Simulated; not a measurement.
**CO on Sr(100): change of the work function**

Wanted: Δφ(θ) for CO/Sr(100), starting from the top site.

Method: plane-wave DFT, PBE, built-in PAW, in the first sound run; inputs show where later runs differ.

## Step 1: Set-up

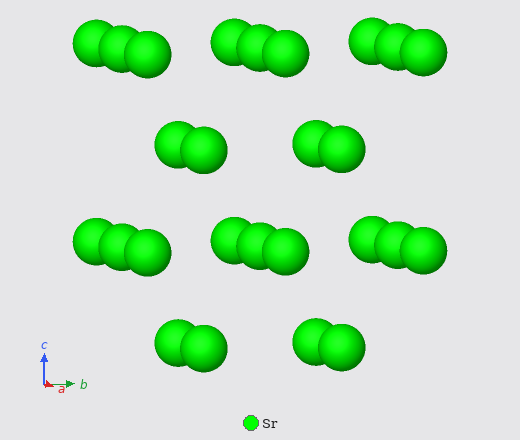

Start, viewed from the side, with the c axis up; strontium green. 2×2×1 cells are drawn. Some periodic images of atoms are drawn too.

The cell holds 4 atoms: 4 Sr. Cell: a = 4.299 Å, b = 4.299 Å, c = 27.120 Å, α = 90.0°, β = 90.0°, γ = 90.0°. Vacuum lies along c.

Structure file:

```cif
data_structure
_symmetry_space_group_name_H-M 'P 1'
_symmetry_Int_Tables_number 1
_cell_length_a 4.2992
_cell_length_b 4.2992
_cell_length_c 27.1200
_cell_angle_alpha 90.000
_cell_angle_beta 90.000
_cell_angle_gamma 90.000
_cell_volume 501.26
loop_
_atom_site_label
_atom_site_type_symbol
_atom_site_fract_x
_atom_site_fract_y
_atom_site_fract_z
_atom_site_occupancy
Sr1 Sr 0.50000 0.50000 0.33186 1
Sr2 Sr 0.00000 0.00000 0.44395 1
Sr3 Sr 0.50000 0.50000 0.55605 1
Sr4 Sr 0.00000 0.00000 0.66814 1
```

## Step 2: The clean slab

The bare slab comes first, as the zero from which every change is counted. The two lowest layers are held at bulk places and the upper ones relax. The dipole correction removes the false field that a one-sided slab makes across the periodic vacuum, so each face gets a flat vacuum level of its own.

Contents of input.yaml:

```yaml
crystal:
  lattice:
    - [4.2992092296, 0.0, 0.0]
    - [0.0, 4.2992092296, 0.0]
    - [0.0, 0.0, 27.12]
  atoms:
    - { symbol: Sr, position: [0.5, 0.5, 0.3318584071] }
    - { symbol: Sr, position: [0.0, 0.0, 0.4439528024] }
    - { symbol: Sr, position: [0.5, 0.5, 0.5560471976] }
    - { symbol: Sr, position: [0.0, 0.0, 0.6681415929] }
kpoints:
  mp_grid: { grid: [7, 7, 1] }
hamiltonian:
  xc: pbe
scf:
  occupations: { method: fermi_dirac, width: 0.1 }
  convergence: { dr2_threshold: 1.0e-08 }
efield:
  axis: 3
  dipole_correction: true
  ramp_position: 0.97
  ramp_width: 0.06
relax:
  f_tol: 0.02
  max_steps: 60
  constraints: [{ sites: [0, 1] }]
output:
  write_potential: true
  write_density: true
  volumetric_format: npy
```

The run is started by

```
dft run input.yaml --threads 4 --pin off --max-ram 12288MiB --backend cpu --events-out ev --progress --plain --runs-dir out
```

Numbers of over 12 decimals in the logs are rounded to 6 here.

The log of the run:

```text
Engine: dft, aarch64-unknown-linux-gnu
Pseudopotentials: kind: paw
Pseudopotential: Sr, paw, valence charge 10, recommended cutoff 420 eV (normal), Sr.paw
Functional definition: PBE
  parameter kappa = 0.804
  parameter beta = 0.066725
  exchange = pbe_x(kappa = kappa, mu = beta*pi^2/3)
  correlation = pbe_c(beta = beta)
Crystal: 4 atoms, lattice volume = 501.264 Å³
Basis set: ecut = 420 eV, 9763 PW (Γ), exchange–correlation on 60×60×384 points (8 copies of the dense FFT grid, shifted against one another)
Bands: 24, of which v1, the nominal top of the filled ones, is band 20 counted from 1 (19 counted from 0)
Symmetry: 8 space group operations
k-points: 10 of 49
Non-local potential: Sr, projectors of the file, l = 0: 3, l = 1: 2, l = 2: 2
PAW form: soft (Blöchl's): semilocal exchange-correlation on the pseudo side does not see the compensation charge
PAW one-centre angular grid: Sr, 110 points (default); XC on 64 Gauss nodes
Initial density: superposition of atomic densities (neutral atoms: chi_scale 0, normalization atom), corrected by the library's trained network
Initial wavefunctions: pseudopotential atomic-orbital guess
Functional: x = pbe(κ = 0.804, μ = 0.219515), c = pbe(β = 0.066725)
SCF iter   1: F=—  HF=-14176.234836 eV  |F-HF|=—  |Δ(HF+E_count)|=         —  Δρ=2.56e-3  dr2=1.24e0  ethr=1.77e-3  p=0.000 e·Å  D=3.62e-14 V/Å  ΔV_dip=-0.00 eV  dr2_dipole=6.29e-11  V_vac-E_F(+/−)=2.34/2.34 eV  ⟨swp⟩=14.4  Hψ=3684  notcnv=0
efield: sawtooth ramp at fractional position 0.9700 (set: `efield.ramp_position`, or a place that a band, a saddle search or an elastic batch's reference lends), width 0.0600; the density the first Hamiltonian is built on has a dipole p = 0.000 e·Å; the dipole correction subtracts the counter field D = 3.62e-14 V/Å, which shifts the + side's vacuum level by -0.00 eV against the − side's; the planar-averaged density in the ramp window peaks in size at 9.4e-7 e/Å³
automatic band count: the SCF goes on with 28 bands, as 24 were too few: the levels above may hold too much charge
preconditioner: auto → LDOS  [metal: Δε(μ)=0.047 eV  Ē_g=2.119 eV  σ=0.100 eV  W_gap=0.12  n_scr=50 (ndim 8)  ℏωp=4.7 eV  f_vac=0.474  D(μ)=5.53/eV (n_scr^D=12)  β→1.0]
SCF iter   2: F=—  HF=-14176.170574 eV  |F-HF|=—  |Δ(HF+E_count)|=   6.43e-2  Δρ=9.46e-4  dr2=1.38e-2  ethr=1.77e-3  p=-0.000 e·Å  D=-1.01e-4 V/Å  ΔV_dip=0.00 eV  dr2_dipole=3.47e-5  V_vac-E_F(+/−)=2.60/2.60 eV  ⟨swp⟩=3.1  Hψ=410  notcnv=0
SCF iter   3: F=—  HF=-14176.172238 eV  |F-HF|=—  |Δ(HF+E_count)|=   1.66e-3  Δρ=4.96e-4  dr2=6.15e-3  ethr=3.46e-5  p=-0.000 e·Å  D=-4.35e-5 V/Å  ΔV_dip=0.00 eV  dr2_dipole=1.87e-5  V_vac-E_F(+/−)=2.57/2.57 eV  ⟨swp⟩=2.0  Hψ=470  notcnv=0
SCF iter   4: F=—  HF=-14176.171901 eV  |F-HF|=—  |Δ(HF+E_count)|=   3.36e-4  Δρ=1.18e-4  dr2=1.08e-3  ethr=1.54e-5  p=0.000 e·Å  D=2.28e-5 V/Å  ΔV_dip=-0.00 eV  dr2_dipole=4.82e-6  V_vac-E_F(+/−)=2.56/2.56 eV  ⟨swp⟩=1.0  Hψ=280  notcnv=0
SCF iter   5: F=—  HF=-14176.171908 eV  |F-HF|=—  |Δ(HF+E_count)|=   6.42e-6  Δρ=3.76e-5  dr2=3.90e-5  ethr=2.70e-6  p=0.000 e·Å  D=3.08e-5 V/Å  ΔV_dip=-0.00 eV  dr2_dipole=1.63e-7  V_vac-E_F(+/−)=2.56/2.56 eV  ⟨swp⟩=1.3  Hψ=285  notcnv=0
SCF iter   6: F=—  HF=-14176.171865 eV  |F-HF|=—  |Δ(HF+E_count)|=   4.24e-5  Δρ=1.84e-5  dr2=3.59e-6  ethr=9.75e-8  p=0.000 e·Å  D=1.30e-5 V/Å  ΔV_dip=-0.00 eV  dr2_dipole=1.92e-8  V_vac-E_F(+/−)=2.56/2.56 eV  ⟨swp⟩=2.3  Hψ=440  notcnv=0
SCF iter   7: F=—  HF=-14176.171932 eV  |F-HF|=—  |Δ(HF+E_count)|=   6.64e-5  Δρ=5.24e-6  dr2=4.68e-7  ethr=8.98e-9  p=0.000 e·Å  D=7.41e-6 V/Å  ΔV_dip=-0.00 eV  dr2_dipole=1.02e-8  V_vac-E_F(+/−)=2.56/2.56 eV  ⟨swp⟩=2.2  Hψ=427  notcnv=0
SCF iter   8: F=—  HF=-14176.171932 eV  |F-HF|=—  |Δ(HF+E_count)|=   5.62e-8  Δρ=2.16e-6  dr2=5.94e-8  ethr=1.17e-9  p=0.000 e·Å  D=1.94e-6 V/Å  ΔV_dip=-0.00 eV  dr2_dipole=2.15e-9  V_vac-E_F(+/−)=2.56/2.56 eV  ⟨swp⟩=2.0  Hψ=446  notcnv=0
SCF iter   9: F=-14176.171932 eV  HF=-14176.171932 eV  |F-HF|=3.39e-9  |Δ(HF+E_count)|=   3.00e-9  Δρ=5.15e-7  dr2=5.60e-9  ethr=2.50e-11  p=0.000 e·Å  D=7.60e-7 V/Å  ΔV_dip=-0.00 eV  dr2_dipole=4.07e-10  V_vac-E_F(+/−)=2.56/2.56 eV  ⟨swp⟩=10.2  Hψ=2004  notcnv=0
SCF 1 converged in 9 iterations: F = -14176.171932 eV  dr2 = 5.60e-9
  greatest PAW one-centre occupation: 0.988 electrons in one spin orbital (limit 2), on the Sr atom at site 0 (counted from 0), in its partial waves of l = 0
relax step   1: F+E_penalty+E_count = -14176.17193184 eV  Δ(F+E_penalty+E_count) = +0.000e0 eV  max|allowed force component| = 7.501e-2 eV/Å  Δτ_max = 0.0000 Å  (9 SCF iters, accepted)
Bands: 28, of which v1, the nominal top of the filled ones, is band 20 counted from 1 (19 counted from 0)
Initial density: handed on by an earlier stage of this run
Initial wavefunctions: those handed on with the density
iter 1 solved again at ethr=1.41e-5 eV; its pass at ethr=3.10e-3 eV (dr2=5.64e-3 eV) is discarded
SCF iter   1: F=—  HF=-14176.174615 eV  |F-HF|=—  |Δ(HF+E_count)|=         —  Δρ=3.15e-4  dr2=5.28e-3  ethr=1.41e-5  p=0.000 e·Å  D=7.56e-7 V/Å  ΔV_dip=-0.00 eV  dr2_dipole=2.03e-4  V_vac-E_F(+/−)=2.57/2.57 eV  ⟨swp⟩=2.9  Hψ=1003  notcnv=0
efield: sawtooth ramp at fractional position 0.9700 (set: `efield.ramp_position`, or a place that a band, a saddle search or an elastic batch's reference lends), width 0.0600; the density the first Hamiltonian is built on has a dipole p = 0.000 e·Å; the dipole correction subtracts the counter field D = 7.56e-7 V/Å, which shifts the + side's vacuum level by -0.00 eV against the − side's; the planar-averaged density in the ramp window peaks in size at 6.6e-7 e/Å³
preconditioner: auto → LDOS  [metal: Δε(μ)=0.102 eV  Ē_g=2.163 eV  σ=0.100 eV  W_gap=0.25  n_scr=50 (ndim 8)  ℏωp=4.7 eV  f_vac=0.474  D(μ)=5.07/eV (n_scr^D=10)  β→1.0]
SCF iter   2: F=—  HF=-14176.174260 eV  |F-HF|=—  |Δ(HF+E_count)|=   3.55e-4  Δρ=1.06e-4  dr2=4.82e-4  ethr=1.32e-5  p=0.003 e·Å  D=1.17e-3 V/Å  ΔV_dip=-0.03 eV  dr2_dipole=1.77e-4  V_vac-E_F(+/−)=2.53/2.56 eV  ⟨swp⟩=1.3  Hψ=285  notcnv=0
SCF iter   3: F=—  HF=-14176.174232 eV  |F-HF|=—  |Δ(HF+E_count)|=   2.78e-5  Δρ=3.75e-5  dr2=3.01e-5  ethr=1.20e-6  p=0.001 e·Å  D=4.21e-4 V/Å  ΔV_dip=-0.01 eV  dr2_dipole=5.65e-7  V_vac-E_F(+/−)=2.55/2.56 eV  ⟨swp⟩=2.1  Hψ=380  notcnv=0
SCF iter   4: F=—  HF=-14176.174190 eV  |F-HF|=—  |Δ(HF+E_count)|=   4.22e-5  Δρ=1.97e-5  dr2=5.62e-6  ethr=7.51e-8  p=0.001 e·Å  D=2.53e-4 V/Å  ΔV_dip=-0.01 eV  dr2_dipole=6.47e-7  V_vac-E_F(+/−)=2.56/2.56 eV  ⟨swp⟩=2.0  Hψ=462  notcnv=0
SCF iter   5: F=—  HF=-14176.174253 eV  |F-HF|=—  |Δ(HF+E_count)|=   6.29e-5  Δρ=5.23e-6  dr2=1.06e-6  ethr=1.41e-8  p=0.001 e·Å  D=2.08e-4 V/Å  ΔV_dip=-0.01 eV  dr2_dipole=3.41e-7  V_vac-E_F(+/−)=2.56/2.56 eV  ⟨swp⟩=2.0  Hψ=344  notcnv=0
SCF iter   6: F=—  HF=-14176.174253 eV  |F-HF|=—  |Δ(HF+E_count)|=   9.47e-8  Δρ=1.92e-6  dr2=3.43e-8  ethr=2.65e-9  p=0.001 e·Å  D=1.86e-4 V/Å  ΔV_dip=-0.01 eV  dr2_dipole=5.18e-10  V_vac-E_F(+/−)=2.56/2.56 eV  ⟨swp⟩=1.9  Hψ=310  notcnv=0
SCF iter   7: F=-14176.174253 eV  HF=-14176.174253 eV  |F-HF|=6.53e-10  |Δ(HF+E_count)|=   9.56e-9  Δρ=5.36e-7  dr2=1.94e-9  ethr=2.50e-11  p=0.000 e·Å  D=1.80e-4 V/Å  ΔV_dip=-0.00 eV  dr2_dipole=1.46e-10  V_vac-E_F(+/−)=2.56/2.56 eV  ⟨swp⟩=10.8  Hψ=2048  notcnv=0
SCF 2 converged in 7 iterations: F = -14176.174253 eV  dr2 = 1.94e-9
  greatest PAW one-centre occupation: 0.988 electrons in one spin orbital (limit 2), on the Sr atom at site 3 (counted from 0), in its partial waves of l = 0
relax step   2: F+E_penalty+E_count = -14176.17425281 eV  Δ(F+E_penalty+E_count) = -2.321e-3 eV  max|allowed force component| = 4.859e-2 eV/Å  Δτ_max = 0.0451 Å  (7 SCF iters, accepted)
SCF iter   1: F=—  HF=-14176.176278 eV  |F-HF|=—  |Δ(HF+E_count)|=         —  Δρ=6.04e-4  dr2=2.48e-2  ethr=5.29e-4  p=0.000 e·Å  D=1.80e-4 V/Å  ΔV_dip=-0.00 eV  dr2_dipole=6.07e-3  V_vac-E_F(+/−)=2.57/2.57 eV  ⟨swp⟩=6.4  Hψ=850  notcnv=0
efield: sawtooth ramp at fractional position 0.9700 (set: `efield.ramp_position`, or a place that a band, a saddle search or an elastic batch's reference lends), width 0.0600; the density the first Hamiltonian is built on has a dipole p = 0.000 e·Å; the dipole correction subtracts the counter field D = 1.80e-4 V/Å, which shifts the + side's vacuum level by -0.00 eV against the − side's; the planar-averaged density in the ramp window peaks in size at 6.6e-7 e/Å³
preconditioner: auto → LDOS  [metal: Δε(μ)=0.101 eV  Ē_g=2.171 eV  σ=0.100 eV  W_gap=0.25  n_scr=50 (ndim 8)  ℏωp=4.7 eV  f_vac=0.478  D(μ)=5.12/eV (n_scr^D=10)  β→1.0]
SCF iter   2: F=—  HF=-14176.176040 eV  |F-HF|=—  |Δ(HF+E_count)|=   2.38e-4  Δρ=2.28e-4  dr2=8.82e-3  ethr=6.19e-5  p=0.007 e·Å  D=2.54e-3 V/Å  ΔV_dip=-0.07 eV  dr2_dipole=5.35e-3  V_vac-E_F(+/−)=2.50/2.57 eV  ⟨swp⟩=1.8  Hψ=377  notcnv=0
SCF iter   3: F=—  HF=-14176.175859 eV  |F-HF|=—  |Δ(HF+E_count)|=   1.80e-4  Δρ=8.94e-5  dr2=7.86e-4  ethr=2.20e-5  p=0.003 e·Å  D=1.11e-3 V/Å  ΔV_dip=-0.03 eV  dr2_dipole=3.17e-4  V_vac-E_F(+/−)=2.54/2.57 eV  ⟨swp⟩=1.0  Hψ=280  notcnv=0
SCF iter   4: F=—  HF=-14176.175883 eV  |F-HF|=—  |Δ(HF+E_count)|=   2.40e-5  Δρ=5.38e-5  dr2=1.99e-4  ethr=1.96e-6  p=0.002 e·Å  D=6.16e-4 V/Å  ΔV_dip=-0.02 eV  dr2_dipole=5.60e-5  V_vac-E_F(+/−)=2.55/2.57 eV  ⟨swp⟩=2.0  Hψ=300  notcnv=0
SCF iter   5: F=—  HF=-14176.175878 eV  |F-HF|=—  |Δ(HF+E_count)|=   5.05e-6  Δρ=1.94e-5  dr2=4.93e-5  ethr=4.96e-7  p=0.002 e·Å  D=5.60e-4 V/Å  ΔV_dip=-0.02 eV  dr2_dipole=2.02e-5  V_vac-E_F(+/−)=2.55/2.57 eV  ⟨swp⟩=1.0  Hψ=280  notcnv=0
SCF iter   6: F=—  HF=-14176.175840 eV  |F-HF|=—  |Δ(HF+E_count)|=   3.80e-5  Δρ=5.29e-6  dr2=1.24e-6  ethr=1.23e-7  p=0.001 e·Å  D=5.24e-4 V/Å  ΔV_dip=-0.01 eV  dr2_dipole=3.82e-7  V_vac-E_F(+/−)=2.55/2.57 eV  ⟨swp⟩=1.0  Hψ=280  notcnv=0
SCF iter   7: F=—  HF=-14176.175911 eV  |F-HF|=—  |Δ(HF+E_count)|=   7.08e-5  Δρ=2.08e-6  dr2=3.03e-8  ethr=3.10e-9  p=0.001 e·Å  D=5.13e-4 V/Å  ΔV_dip=-0.01 eV  dr2_dipole=2.26e-11  V_vac-E_F(+/−)=2.55/2.57 eV  ⟨swp⟩=2.4  Hψ=476  notcnv=0
SCF iter   8: F=-14176.175911 eV  HF=-14176.175911 eV  |F-HF|=6.93e-10  |Δ(HF+E_count)|=   6.60e-9  Δρ=4.32e-7  dr2=1.65e-9  ethr=2.50e-11  p=0.001 e·Å  D=5.09e-4 V/Å  ΔV_dip=-0.01 eV  dr2_dipole=3.93e-10  V_vac-E_F(+/−)=2.55/2.57 eV  ⟨swp⟩=10.3  Hψ=2036  notcnv=0
SCF 3 converged in 8 iterations: F = -14176.175911 eV  dr2 = 1.65e-9
relax step   3: F+E_penalty+E_count = -14176.17591081 eV  Δ(F+E_penalty+E_count) = -1.658e-3 eV  max|allowed force component| = 2.529e-3 eV/Å  Δτ_max = 0.0891 Å  (8 SCF iters, accepted)
NSCF: frozen V_eff on 10 k-points
the band table was solved once a step of the walk had ended and its energy, with any forces and stress, was formed, with the checks that follow a solve (1700 applications of the Hamiltonian). They found nothing against the state; the energy, forces and stress were not computed again (output.eigenvalues in the input reference)
WARN: The output density's exchange-correlation potential varies sharply where the density is thin. Do not read a vacuum level from v_tot or v_xc, or from such a field of the output density. On a cell that repeats whose density bears no net charge and no dipole along the vacuum's axis use v_es (v_loc + v_h of the components); under efield.dipole_correction with no amplitude use v_es + v_field, which holds any externa [...]
SCF converged after 8 iterations
Free energy (F): -14176.175911 eV
Harris-Foulkes:  -14176.175911 eV  (|F-HF|=6.93e-10)
Internal energy: -14176.006467 eV  (E = F + TS)
E sigma→0 (E₀):  -14176.091189 eV
Entropy (-TS):   -0.169443 eV (-42.361 meV/atom)
Fermi energy:    0.877926 eV
Dipole field:    D = 0.000493 V/Å  (p = 0.001364 e·Å, saw-weighted, corrected)
Work function:   Φ+ = 2.5535 eV   Φ− = 2.5668 eV
Levels:          The Fermi level and band energies are counted from a zero that moves with the ramp; work functions are not
--- Per-component energies (eV) ---
  E_band       = -719.343912
  E_kinetic    = 963.119244
  E_local      = -14517.152903  (includes V_loc(G=0)·N_el)
  E_nonlocal   = 811.705243
  E_hartree    = 6410.343187
  E_xc         = -683.293744
  E_vxc        = -634.820341  (∫ρ·V_xc dr)
  E_paw        = -10778.881279  (= ΣΔE_a)
  E_vpaw       = -162.882157  (= ΣTr[D̂ρ^β])
  E_aug_tail   = -0.000005  (compensation charges beyond the density's cutoff)
  E_efield     = 0.000000  (sawtooth field / dipole correction)
  E_vefield    = 0.000840  (∫n·V_field dr)
  E_ewald      = 3618.153788
  E_smearing   = -0.169443  (= −TS)
  E_closure    = 0.000000  (closes the sum)
  Σ components = -14176.175911   (vs F -14176.175911, Δ=0.00e0)
--- Forces (eV/Å), atoms counted from 1 ---
  atom   1  Sr     0.00000000     0.00000000     0.07586787
  atom   2  Sr     0.00000000     0.00000000    -0.07612031
  atom   3  Sr     0.00000000     0.00000000    -0.00227010
  atom   4  Sr    -0.00000000     0.00000000     0.00252908
  max |Σ_I F_I| component: 6.53e-6 eV/Å
--- Band table (eV; the first three rows and the last of 10) ---
  k-point 0: bands = [... 16 lower, -2.5198, -1.9522, -1.0394, -0.1133, 1.3219, 1.3460, 1.3865, 1.5905, ... 4 higher]
  k-point 1: bands = [... 16 lower, -2.3107, -1.7553, -0.8555, 0.0661, 1.3130, 1.4119, 1.4827, 1.5769, ... 4 higher]
  k-point 2: bands = [... 16 lower, -1.7206, -1.2143, -0.3814, 0.5068, 1.0167, 1.3097, 1.5244, 1.7080, ... 4 higher]
  k-point 9: bands = [... 16 lower, 0.2289, 0.5402, 0.6610, 0.9108, 1.2522, 1.3436, 1.4278, 1.4382, ... 4 higher]
--- Relaxed structure (3 steps of the walk, 3 accepted, 0 SCFs on fresh bases) ---
  F+E_penalty+E_count = -14176.17591081 eV   max|allowed force component| = 2.529e-3 eV/Å
  atoms:
    - { symbol: Sr, position: [0.5, 0.5, 0.331858] }
    - { symbol: Sr, position: [0.0, 0.0, 0.443953] }
    - { symbol: Sr, position: [0.5, 0.5, 0.554717] }
    - { symbol: Sr, position: [0, 0.0, 0.663192] }
```

It took 10 s on 4 threads of Arm Neoverse V1, shared host; peak memory 0.7 GiB.

Relaxation path:

| step | energy less that of the first step (eV) | largest force component (eV/Å) |
| --- | --- | --- |
| 1 | 0.0000 | 0.0750 |
| 2 | -0.0023 | 0.0486 |
| 3 | -0.0040 | 0.0025 |

The run keeps the 8 symmetry operations that it works with, so distortions that break them were not tested.

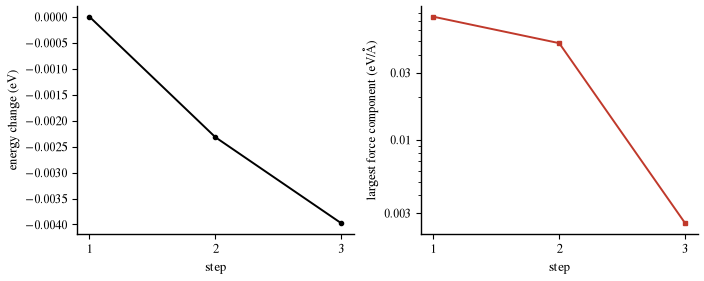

Energy and largest force along the relaxation.

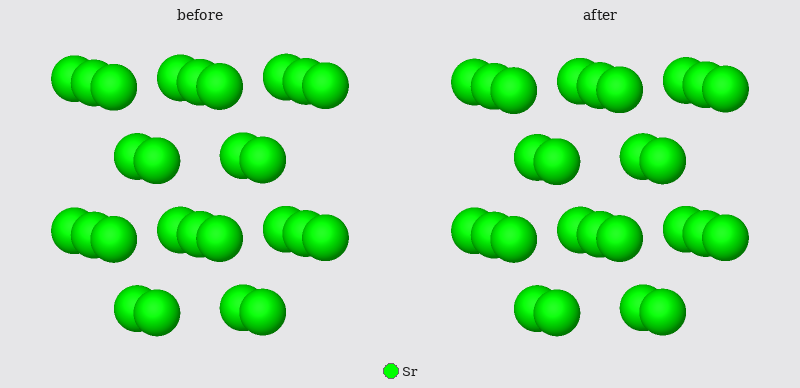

Before and after, at one scale.

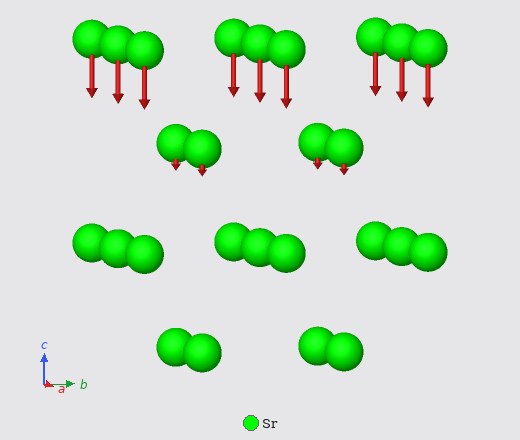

Displacements in the relaxation, exaggerated; the longest in the cell stands for 0.13 Å. 2×2×1 cells are drawn. Some periodic images of atoms are drawn too.

The atoms that moved most (Å):

| atom | dx | dy | dz | length |
| --- | --- | --- | --- | --- |
| Sr4 | 0.000 | 0.000 | -0.134 | 0.134 |
| Sr3 | 0.000 | 0.000 | -0.036 | 0.036 |

The relaxed structure:

```xyz
4
Lattice="4.2992 0.0000 0.0000 0.0000 4.2992 0.0000 0.0000 0.0000 27.1200" Properties=species:S:1:pos:R:3
Sr    2.1496    2.1496    9.0000
Sr    0.0000    0.0000   12.0400
Sr    2.1496    2.1496   15.0439
Sr    0.0000    0.0000   17.9858
```

This step gave:

* energy at zero smearing: -14176.0912 eV
* work function, upper face: 2.553 eV
* dipole along the normal: 0.001364 e·Å

Running mean over 3.04 Å of the planar mean; the ramp of the sawtooth is left out. Table of electron's electrostatic potential energy less the Fermi level by z:

| z (Å) | electron's electrostatic potential energy less the Fermi level (eV) |
| --- | --- |
| 4 | 2.56 |
| 6 | 2.26 |
| 8 | -3.17 |
| 10 | -4.01 |
| 12 | -3.88 |
| 14 | -4.00 |
| 16 | -4.15 |
| 18 | -4.14 |
| 20 | 0.948 |
| 22 | 2.50 |
| 24 | 2.55 |

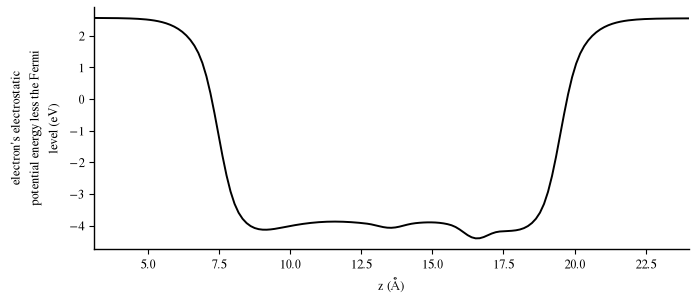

Electron's electrostatic potential energy less the Fermi level against z.

The relaxation took 3 steps and lowered the energy by 0.0040 eV; the largest force on the free atoms ends at 0.0025 eV/Å.

The work function of the upper face is 2.55 eV.

(Part 1 of 5 ends here.)

[Logs are printed without paths, hosts, clocks, repeated set-up lines and the standing remarks that a program may print on its own settings, such as how far it seeks lower states.]

[Hosts, paths, dates, database ids (printed as entryN), source tags and the programs' standing remarks are cut or masked in the printed files.]

[Maps of the electrostatic potential energy from the program leave out the sawtooth potential of an applied field or a dipole correction, so their vacuum need not be flat; planar profiles and work functions include it.]
